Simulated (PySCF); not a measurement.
## Atomic calculation, with input and output: Hg

System: Hg, configuration 1s2 2s2 2p6 3s2 3p6 3d10 4s2 4p6 4d10 4f14 5s2 5p6 5d10 6s1 7s1, multiplicity 3.
Method: unrestricted HF, def2-QZVPPD with ECP60, scalar-relativistic core potential (PySCF).

### The input
```python
from pyscf import gto, scf, dft, mp, cc
mol = gto.M(atom="Hg 0 0 0", charge=0, spin=2, symmetry="D2h",
            basis="def2-QZVPPD",
            ecp="def2-QZVPPD")
mf = scf.UHF(mol)
mf.irrep_nelec = {'Ag': (5, 3), 'B1g': (1, 1), 'B2g': (1, 1), 'B3g': (1, 1), 'B1u': (1, 1), 'B2u': (1, 1), 'B3u': (1, 1)}
mf.kernel()
```

The script is an equivalent of what the driver set up; the driver started from orbitals of its own, so the log can be shorter than this script's would be, and it computed the properties (radii, ⟨L²⟩, response) afterwards. It held the occupations shell by shell, which the script's counts by irreducible representation don't always enforce.

Hardware: 1 CPU thread, shared host.

### The program's output (extracts)
```
damping factor = 0
level_shift factor = 0
DIIS = <class 'pyscf.scf.diis.CDIIS'>
diis_start_cycle = 1
diis_space = 10
diis_damp = 0
SCF conv_tol = 1e-09
SCF conv_tol_grad = None
number electrons alpha = 11  beta = 9
cycle= 1 E= -152.300105894174  delta_E= -1.37e-11  |g|= 1.07e-06  |ddm|= 5.72e-05
converged SCF energy = -152.300105894174  <S^2> = 2.0019468  2S+1 = 3.0012976
```

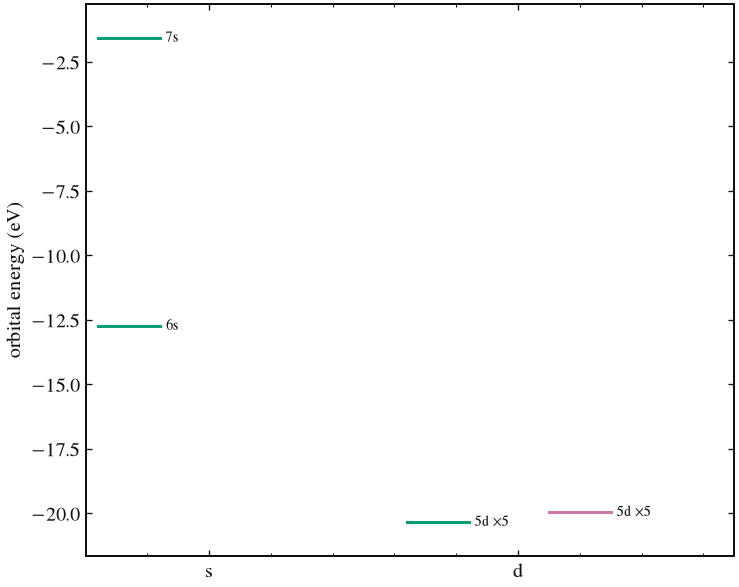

*Orbital energies of the mean field, from the top down to −20.4 eV, by angular momentum, α spin at the left of each column and β at the right; ×n counts the orbitals under one label. Empty levels that the record names by l alone aren't drawn.*

The highest filled orbital is 7s α at −1.58 eV, the lowest empty one s β at −3.25 eV.

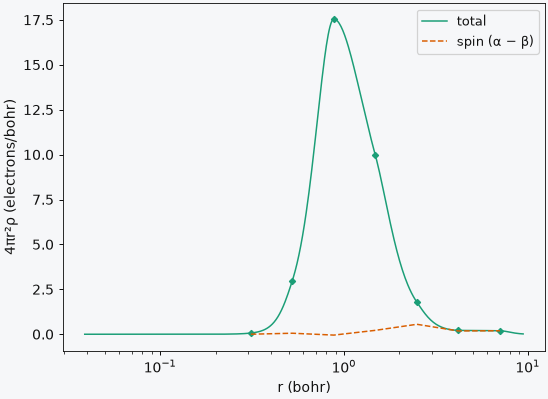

*Spherically averaged radial density 4πr²ρ of the mean field (valence electrons alone, under a core potential) and its spin part; markers are the stored points, which are sparse, and the line is a monotone interpolation between them.*

The largest stored value is 17.5 electrons/bohr at r = 0.88 bohr. Root-mean-square radii of the shells: 5s 0.979, 5p 1.12, 5d 1.58, 6s 2.77, 7s 6.09 bohr.

### Results in brief

- outcome: converged
- total energy (valence electrons, under a core potential): −152.300106 hartree
- ⟨S²⟩: 2.002
- SCF iterations: 1
- CPU time: 0.99 s (integrals apart)

### Notes

This is not the ground configuration of the species.
